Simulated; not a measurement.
**Run report: Nb, geometry relaxation**

System: Nb (Im-3m, 1 atom in the cell).
Method: DFT, PBE, PAW with the program's default frozen-core files, scalar-relativistic, no spin polarisation.

The structure was built on a prototype by a generator; it need not be a known phase. It belongs to a series of runs on one base structure; here: bulk cell relaxed.

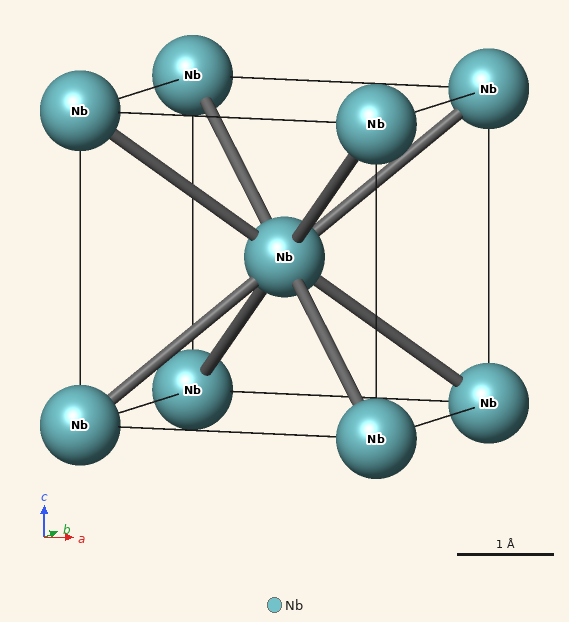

Figure 1. The starting structure (ball-and-stick view of the cell 2 times as large as that of the calculation, set on its symmetry axes, seen slightly off an axis). An atom can appear more than once, as a periodic image. Near neighbours in the periodic cell (some may lie outside the picture): Nb has 8 Nb at 2.87 Å.

**Input**
```yaml
crystal:
  lattice:
    - [-1.6548069191, 1.6548069191, 1.6548069191]
    - [1.6548069191, -1.6548069191, 1.6548069191]
    - [1.6548069191, 1.6548069191, -1.6548069191]
  atoms:
    - { symbol: Nb, position: [0.0, 0.0, 0.0] }
kpoints:
  mp_grid: { grid: [18, 18, 18] }
scf:
  occupations: { method: fermi_dirac, width: 0.08 }
hamiltonian:
  xc: pbe
  pseudopotentials: { kind: paw }
output:
  forces: true
  stress: true
relax:
  f_tol: 0.005
  max_steps: 40
  cell: {}
```

Command:
```bash
dft run input.yaml --threads 2 --pin off --max-ram 4096MiB --backend cpu --events-out ev --progress --plain --runs-dir out
```

**Output**
```
Engine: dft, x86_64-unknown-linux-gnu
Pseudopotentials: kind: paw
Pseudopotential: Nb, paw, valence charge 13, recommended cutoff 420 eV (normal), Nb.paw
Functional definition: PBE
  parameter kappa = 0.804
  parameter beta = 0.06672455060314922
  exchange = pbe_x(kappa = kappa, mu = beta*pi^2/3)
  correlation = pbe_c(beta = beta)
Crystal: 1 atoms, lattice volume = 18.126 Å³
Basis set: ecut = 420 eV, 369 PW (Γ), exchange–correlation on 40×40×40 points (8 copies of the dense FFT grid, shifted against one another)
Bands: 11, of which v1, the nominal top of the filled ones, is band 7 counted from 1 (6 counted from 0)
Symmetry: 48 space group operations
Space group: Im-3m (ITA 229), of the structure as read, at distance tolerance 2.6e-5 Å
k-points: 195 of 5832
Non-local potential: Nb, projectors of the file, l = 0: 3, l = 1: 2, l = 2: 2, l = 3: 1
PAW form: soft (Blöchl's): semilocal exchange-correlation on the pseudo side does not see the compensation charge
PAW one-centre angular grid: Nb, 590 points (default); XC on 64 Gauss nodes
Initial density: superposition of atomic densities (neutral atoms: chi_scale 0, normalization atom), corrected by the library's trained network
Initial wavefunctions: pseudopotential atomic-orbital guess
Functional: x = pbe(κ = 0.804, μ = 0.2195149727645171), c = pbe(β = 0.06672455060314922)
SCF iter   1: F=—  HF=-4552.300152 eV  |F-HF|=—  |Δ(HF+E_count)|=         —  Δρ=3.66e-3  dr2=1.91e-3  ethr=1.77e-3  ⟨swp⟩=5.0  Hψ=12443  notcnv=0
preconditioner: auto → none  [metal: Δε(μ)=0.003 eV  Ē_g=7.576 eV  σ=0.080 eV  W_gap=0.01  n_scr=0 (ndim 8)  ℏωp=19.5 eV  f_vac=0.000  D(μ)=1.55/eV (n_scr^D=18)]
SCF iter   2: F=—  HF=-4552.299833 eV  |F-HF|=—  |Δ(HF+E_count)|=   3.19e-4  Δρ=1.47e-3  dr2=1.86e-4  ethr=1.47e-5  ⟨swp⟩=2.2  Hψ=4509  notcnv=0
SCF iter   3: F=—  HF=-4552.299846 eV  |F-HF|=—  |Δ(HF+E_count)|=   1.24e-5  Δρ=4.53e-4  dr2=1.92e-5  ethr=1.43e-6  ⟨swp⟩=1.0  Hψ=2132  notcnv=0
SCF iter   4: F=—  HF=-4552.299848 eV  |F-HF|=—  |Δ(HF+E_count)|=   2.79e-6  Δρ=3.18e-5  dr2=4.61e-8  ethr=1.48e-7  ⟨swp⟩=1.0  Hψ=2132  notcnv=0
iter 5 did not close the SCF: its close was put off for the readings that it lacked (scf_convergence_deferred on its scf_iter line)
SCF iter   5: F=-4552.299848 eV  HF=-4552.299848 eV  |F-HF|=2.91e-11  |Δ(HF+E_count)|=   4.88e-8  Δρ=2.68e-6  dr2=4.06e-10  ethr=3.55e-10  ⟨swp⟩=2.1  Hψ=3416  notcnv=0
SCF iter   6: F=-4552.299848 eV  HF=-4552.299848 eV  |F-HF|=8.19e-12  |Δ(HF+E_count)|=  1.46e-11  Δρ=5.84e-7  dr2=1.29e-11  ethr=3.12e-12  ⟨swp⟩=1.0  Hψ=5996  notcnv=0
SCF 1 converged in 6 iterations: F = -4552.299848 eV  dr2 = 1.29e-11
  greatest PAW one-centre occupation: 0.998 electrons in one spin orbital (limit 2), on the Nb atom at site 0 (counted from 0), in its partial waves of l = 0
relax step   1: F+E_penalty+E_count = -4552.29984844 eV  Δ(F+E_penalty+E_count) = +0.000e0 eV  max|allowed force component| = 0.000e0 eV/Å  Δτ_max = 0.0000 Å  P = +0.306 GPa  Ω = 18.126 Å³  (6 SCF iters, dr2 threshold 1.00e-7 eV, accepted)
Crystal: 1 atoms, lattice volume = 18.236 Å³
Initial density: handed on by an earlier stage of this run
Initial wavefunctions: those handed on with the density
iter 1 solved again at ethr=1.91e-8 eV; its pass at ethr=3.10e-3 eV (dr2=2.48e-6 eV) is discarded
SCF iter   1: F=—  HF=-4552.299685 eV  |F-HF|=—  |Δ(HF+E_count)|=         —  Δρ=2.18e-4  dr2=3.40e-6  ethr=1.91e-8  ⟨swp⟩=3.1  Hψ=15802  notcnv=0
preconditioner: auto → none  [metal: Δε(μ)=0.003 eV  Ē_g=7.528 eV  σ=0.080 eV  W_gap=0.01  n_scr=0 (ndim 8)  ℏωp=19.4 eV  f_vac=0.000  D(μ)=1.56/eV (n_scr^D=18)]
SCF iter   2: F=—  HF=-4552.299686 eV  |F-HF|=—  |Δ(HF+E_count)|=   1.09e-6  Δρ=1.03e-4  dr2=6.97e-7  ethr=1.91e-8  ⟨swp⟩=2.0  Hψ=3032  notcnv=0
SCF iter   3: F=-4552.299687 eV  HF=-4552.299687 eV  |F-HF|=8.85e-9  |Δ(HF+E_count)|=   6.37e-7  Δρ=1.77e-5  dr2=3.16e-8  ethr=7.69e-10  ⟨swp⟩=3.0  Hψ=7636  notcnv=0
SCF 2 converged in 3 iterations: F = -4552.299687 eV  dr2 = 3.16e-8
relax step   2: F+E_penalty+E_count = -4552.29968704 eV  Δ(F+E_penalty+E_count) = +1.614e-4 eV  max|allowed force component| = 0.000e0 eV/Å  Δτ_max = 0.0000 Å  P = -0.712 GPa  Ω = 18.236 Å³  energy of the carried Pulay correction = -2.034e-5 eV  (3 SCF iters, dr2 threshold 1.00e-7 eV, rejected (line search))
Crystal: 1 atoms, lattice volume = 18.159 Å³
iter 1 solved again at ethr=6.77e-9 eV; its pass at ethr=3.10e-3 eV (dr2=8.80e-7 eV) is discarded
SCF iter   1: F=—  HF=-4552.299873 eV  |F-HF|=—  |Δ(HF+E_count)|=         —  Δρ=1.37e-4  dr2=1.32e-6  ethr=6.77e-9  ⟨swp⟩=3.3  Hψ=16001  notcnv=0
preconditioner: auto → none  [metal: Δε(μ)=0.010 eV  Ē_g=7.554 eV  σ=0.080 eV  W_gap=0.03  n_scr=0 (ndim 8)  ℏωp=19.5 eV  f_vac=0.000  D(μ)=1.56/eV (n_scr^D=18)]
SCF iter   2: F=—  HF=-4552.299873 eV  |F-HF|=—  |Δ(HF+E_count)|=   2.53e-7  Δρ=6.58e-5  dr2=2.90e-7  ethr=6.77e-9  ⟨swp⟩=1.3  Hψ=2276  notcnv=0
SCF iter   3: F=—  HF=-4552.299874 eV  |F-HF|=—  |Δ(HF+E_count)|=   2.59e-7  Δρ=1.03e-5  dr2=1.30e-8  ethr=2.23e-9  ⟨swp⟩=2.0  Hψ=3160  notcnv=0
SCF iter   4: F=—  HF=-4552.299874 eV  |F-HF|=—  |Δ(HF+E_count)|=   2.47e-9  Δρ=1.57e-6  dr2=1.12e-10  ethr=1.00e-10  ⟨swp⟩=2.4  Hψ=3209  notcnv=0
SCF iter   5: F=-4552.299874 eV  HF=-4552.299874 eV  |F-HF|=1.82e-12  |Δ(HF+E_count)|=  4.46e-11  Δρ=1.27e-7  dr2=3.36e-12  ethr=1.00e-12  ⟨swp⟩=5.0  Hψ=7585  notcnv=0
SCF 3 converged in 5 iterations: F = -4552.299874 eV  dr2 = 3.36e-12
relax step   3: F+E_penalty+E_count = -4552.29987350 eV  Δ(F+E_penalty+E_count) = -2.506e-5 eV  max|allowed force component| = 0.000e0 eV/Å  Δτ_max = 0.0000 Å  P = -0.002 GPa  Ω = 18.159 Å³  energy of the carried Pulay correction = -6.104e-6 eV  (5 SCF iters, accepted)
Initial wavefunctions: pseudopotential atomic-orbital guess (no wavefunctions were taken with the density)
iter 1 solved again at ethr=2.36e-8 eV; its pass at ethr=3.10e-3 eV (dr2=3.07e-6 eV) is discarded
SCF iter   1: F=—  HF=-4552.299879 eV  |F-HF|=—  |Δ(HF+E_count)|=         —  Δρ=2.67e-6  dr2=1.81e-10  ethr=2.36e-8  ⟨swp⟩=3.1  Hψ=18856  notcnv=0
eigensolver tolerance schedule: the retry pair's looser diagonalisation over-reported the residual by 16927.94 of it (diagonalisation noise at 0.15 of the residual, at the tolerance the schedule requests for it); recorded, not acted on — ethr = c·dr2/N_el stays at c = 1.0e-1
SCF iter   2: F=—  HF=-4552.299879 eV  |F-HF|=—  |Δ(HF+E_count)|=   2.68e-7  Δρ=1.40e-6  dr2=4.24e-11  ethr=1.40e-12  ⟨swp⟩=2.6  Hψ=3724  notcnv=0
SCF iter   3: F=-4552.299879 eV  HF=-4552.299879 eV  |F-HF|=1.82e-12  |Δ(HF+E_count)|=  5.64e-11  Δρ=1.23e-7  dr2=1.78e-12  ethr=1.00e-12  ⟨swp⟩=5.0  Hψ=7292  notcnv=0
SCF 4 converged in 3 iterations: F = -4552.299879 eV  dr2 = 1.78e-12
relax step   4: F+E_penalty+E_count = -4552.29987926 eV  Δ(F+E_penalty+E_count) = -5.760e-6 eV  max|allowed force component| = 0.000e0 eV/Å  Δτ_max = 0.0000 Å  P = -0.002 GPa  Ω = 18.159 Å³  stress off target by 1.94e-3 GPa  SCF on the basis re-selected at this cell (its energy is not comparable with the rows above)  (3 SCF iters)
```

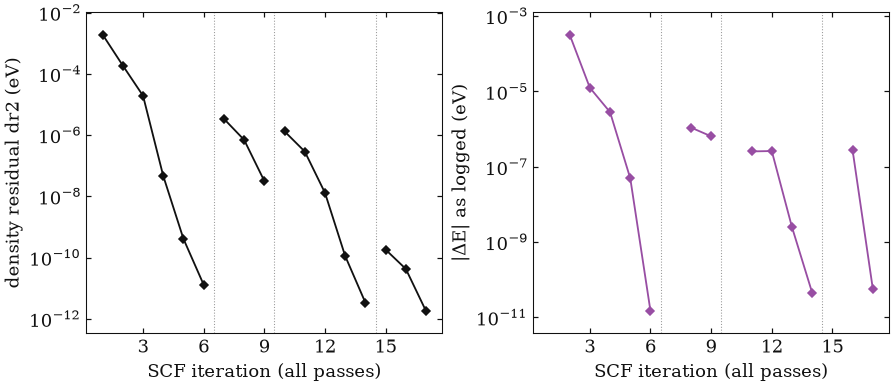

Figure 2. Convergence of the self-consistent field: density residual dr2 and size of the energy change against the SCF iteration. The dotted lines part the SCF passes of the relaxation: geometry steps, rejected trials and re-solves on a re-selected basis. The passes take 6, 3, 5 and 3 iterations.

```
basis re-selected at this cell: Δ(F+E_penalty+E_count) = -5.760e-6 eV, ΔP = +0.000 GPa vs the last step (what re-selecting the basis moved, of the pressure what is left beyond the Pulay correction that the steps carried, after the strain that the cell walked since its last selection, with what the two solves' SCF thresholds leave and, on support functions, any second-order correction that the steps lacked; it is no measure of the basis error at this ecutwfc). This SCF's stress stands 1.94e-3 GPa from its target on what of the cell is left free (relax.cell.stress_tol is 5.00e-2 GPa) and its largest allowed force component is 0.00e0 eV/Å (relax.f_tol is 5.00e-3 eV/Å): within both
SCF converged after 3 iterations
Free energy (F): -4552.299879 eV
Harris-Foulkes:  -4552.299879 eV  (|F-HF|=1.82e-12)
Internal energy: -4552.267376 eV  (E = F + TS)
E sigma→0 (E₀):  -4552.283627 eV
Entropy (-TS):   -0.032504 eV (-32.504 meV/atom)
Fermi energy:    17.612228 eV
--- Per-component energies (eV) ---
  E_band       = -69.549587
  E_kinetic    = 394.939689
  E_local      = -698.155490  (includes V_loc(G=0)·N_el)
  E_nonlocal   = 119.878274
  E_hartree    = 217.275988
  E_xc         = -175.652198
  E_vxc        = -213.101051  (∫ρ·V_xc dr)
  E_paw        = -3073.407944  (= ΣΔE_a)
  E_vpaw       = -107.663022  (= ΣTr[D̂ρ^β])
  E_aug_tail   = 0.000006  (compensation charges beyond the density's cutoff)
  E_ewald      = -1337.145701
  E_smearing   = -0.032504  (= −TS)
  E_closure    = 0.000000  (closes the sum)
  Σ components = -4552.299879   (vs F -4552.299879, Δ=0.00e0)
--- Forces (eV/Å), atoms counted from 1 ---
  atom   1  Nb     0.00000000    -0.00000000     0.00000000
  max |Σ_I F_I| component: 1.40e-31 eV/Å
--- Stress (GPa, compression-positive) ---
       -0.001935      -0.000000       0.000000
       -0.000000      -0.001935      -0.000000
       -0.000000       0.000000      -0.001935
  P = ⅓ Tr σ = -0.0019 GPa (-0.019 kbar)
--- Relaxed structure (3 steps of the walk, 2 accepted, 1 SCFs on fresh bases) ---
  F+E_penalty+E_count = -4552.29987926 eV   max|allowed force component| = 0.000e0 eV/Å   (the final SCF, on the basis selected at the relaxed cell)
  cell:  # Å, volume = 18.1589 Å³
    - [-1.6558069313496293, 1.6558069313496293, 1.6558069313496293]
    - [1.6558069313496293, -1.6558069313496293, 1.6558069313496293]
    - [1.6558069313496293, 1.6558069313496293, -1.6558069313496293]
  atoms:
    - { symbol: Nb, position: [0.0, 0.0, 0.0] }
```

**Trajectory as extended XYZ (Å, eV, eV/Å), 4 frames, from step=1 to step=4**
```
1
Lattice="-1.6548 1.6548 1.6548 1.6548 -1.6548 1.6548 1.6548 1.6548 -1.6548" Properties=species:S:1:pos:R:3:forces:R:3 step=1 energy=-4552.29985 pressure_GPa=0.31
Nb    0.0000    0.0000    0.0000    0.0000   0.0000   0.0000
1
Lattice="-1.6581 1.6581 1.6581 1.6581 -1.6581 1.6581 1.6581 1.6581 -1.6581" Properties=species:S:1:pos:R:3:forces:R:3 step=2 energy=-4552.29969 pressure_GPa=-0.71 accepted=F
Nb    0.0000    0.0000    0.0000    0.0000   0.0000   0.0000
1
Lattice="-1.6558 1.6558 1.6558 1.6558 -1.6558 1.6558 1.6558 1.6558 -1.6558" Properties=species:S:1:pos:R:3:forces:R:3 step=3 energy=-4552.29987 pressure_GPa=-0.00
Nb    0.0000    0.0000    0.0000    0.0000   0.0000   0.0000
1
Lattice="-1.6558 1.6558 1.6558 1.6558 -1.6558 1.6558 1.6558 1.6558 -1.6558" Properties=species:S:1:pos:R:3:forces:R:3 step=4 energy=-4552.29988 pressure_GPa=-0.00
Nb    0.0000    0.0000    0.0000    0.0000   0.0000   0.0000
```

**Summary**

- outcome: converged
- space group (tolerance 0.01 Å): Im-3m (229)
- electrons treated: 13
- free energy: −4552.2999 eV
- Fermi energy: 17.612 eV
- pressure: 0.00 GPa
- final volume: 18.16 Å³
- largest force (length of the vector) at the end: under 0.001 eV/Å
- final cell: a = 2.868 Å, b = 2.868 Å, c = 2.868 Å, α = 109.47°, β = 109.47°, γ = 109.47°
- hardware: 2 threads of AMD EPYC (Zen 5), 32 GiB of memory available, shared host
- wall time: 1.4 s (CPU time 2.5 s)
- peak memory: 0.4 GiB
